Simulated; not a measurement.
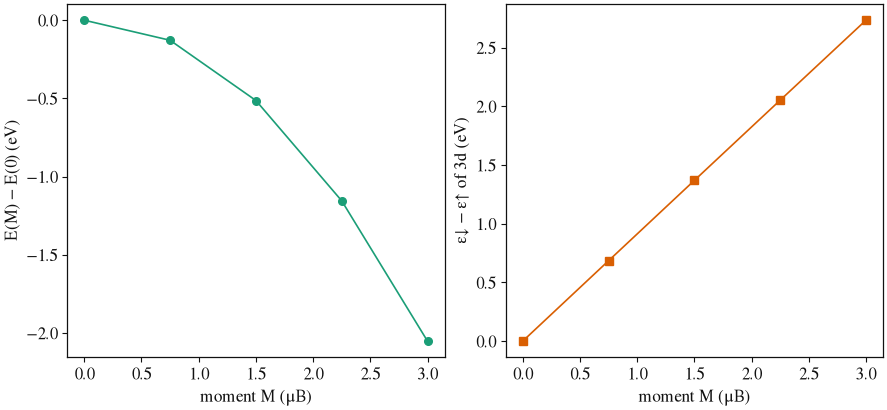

For Co in [Ar] 3d7 4s2, the spin moment of the 3d shell is fixed at a series of values. Method: scalar-relativistic Kohn-Sham, LDA (Slater exchange, Perdew-Wang correlation), spin-polarised, spherical densities, finite nucleus; computed with the in-house radial solver. The plot shows the energy and the exchange splitting.

Q: Describe both curves.

A: The energy falls with the moment, to −2.05 eV at M = 3 μB, the largest moment run, in line with Hund's first rule (at fractional spins the functional's fractional-spin error adds to the fall). A fit E = −I M²/4 gives an exchange integral I of about 0.91 eV, and the exchange splitting grows nearly in proportion to M, to 2.73 eV (0.91 eV per μB).

Cost: 5 timed runs behind this took 0.15 s of wall time each, on one thread (processor not recorded).
